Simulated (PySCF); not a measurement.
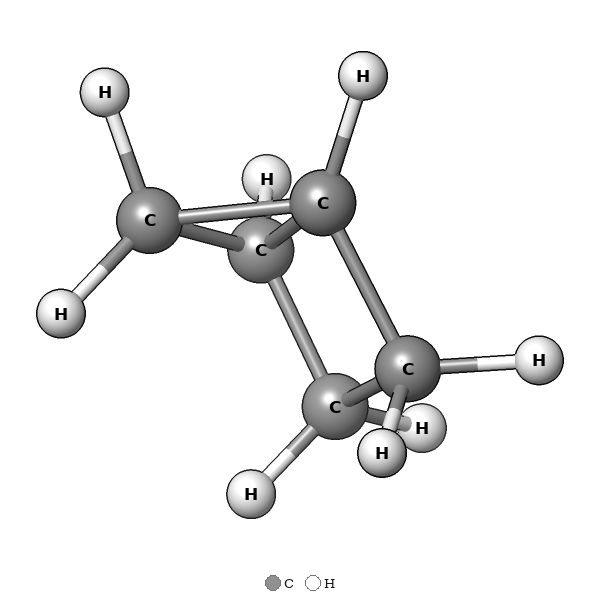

Geometry: a distorted geometry made from a computed GFN2-xTB structure, not a minimum. Method: CAM-B3LYP/def2-SVPD, gas phase (PySCF 2.14.0). Excitations: vertical, linear response.

What does the calculation give?

The species is C₅H₈ (`C1C[C@H]2C[C@@H]12`).
- dipole moment: 0.33 D
- HOMO energy (Kohn–Sham orbital): −8.21 eV
- LUMO energy (Kohn–Sham orbital): 1.54 eV
- HOMO–LUMO gap: 9.75 eV
- mean static polarisability: 55.0 bohr³
- lowest vertical singlet excitation: 6.61 eV
- its oscillator strength: 0.001
- brightest of the 5 lowest singlets: 7.38 eV
- its oscillator strength: 0.08

The TDDFT CAM-B3LYP/def2-SVPD run behind this (13 atoms in its input) took 16 s of wall time on one thread (processor not recorded).
